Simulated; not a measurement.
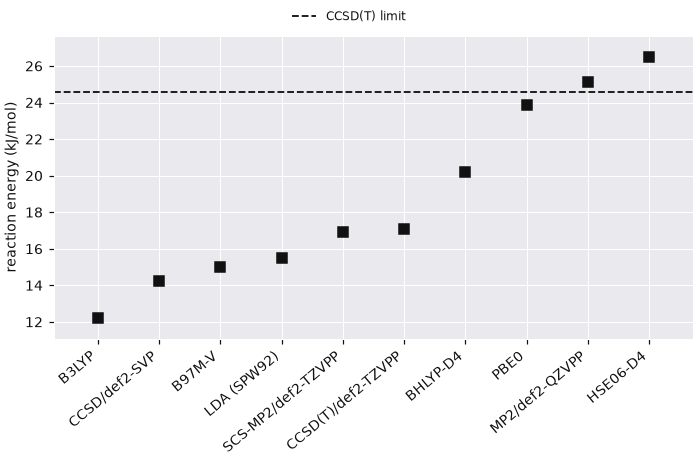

Electronic reaction energy of AlBr₂Cl ([Cl][Al]([Br])[Br]) + H₂O (O) → AlHOBrCl ([OH][Al]([Cl])[Br]) + HBr (Br) (SMILES in brackets) at several levels (functionals in def2-TZVPP unless a basis is named), isolated molecules at PBE0-D4 triple-zeta geometries, minima by their frequencies, no zero-point or thermal terms. The line is frozen-core CCSD(T) at the basis limit (MP2 extrapolated from triple and quadruple zeta, plus CCSD(T) less MP2 in a smaller set). No dispersion term is added to B3LYP and PBE0. The distance of CCSD/def2-SVP, SCS-MP2/def2-TZVPP, CCSD(T)/def2-TZVPP and MP2/def2-QZVPP to the limit includes basis error. The limit lies 7.5 kJ/mol from CCSD(T)/def2-TZVPP, so the line itself is uncertain by a part of that.

> What do zero-point energy and temperature add?

Zero-point change −7.3 kJ/mol; at 298.15 K and 1 bar the CCSD(T) limit plus thermal terms gives an enthalpy of reaction of 16.0 and a free energy of 16.4 kJ/mol (harmonic PBE0-D4 modes, ideal gas).

> Give the values.

```tsv
level	kJ/mol	less CCSD(T) limit
B3LYP	12.2	−12.3
CCSD/def2-SVP	14.2	−10.3
B97M-V	15.0	−9.6
LDA (SPW92)	15.5	−9.1
SCS-MP2/def2-TZVPP	16.9	−7.6
CCSD(T)/def2-TZVPP	17.1	−7.5
BHLYP-D4	20.2	−4.4
PBE0	23.9	−0.7
MP2/def2-QZVPP	25.1	0.5
HSE06-D4	26.5	2.0
CCSD(T) limit	24.6	0.0
```

Note: no scalar relativity up to krypton; outer-core shells are correlated without core-valence functions, which makes the correlated values less sure.
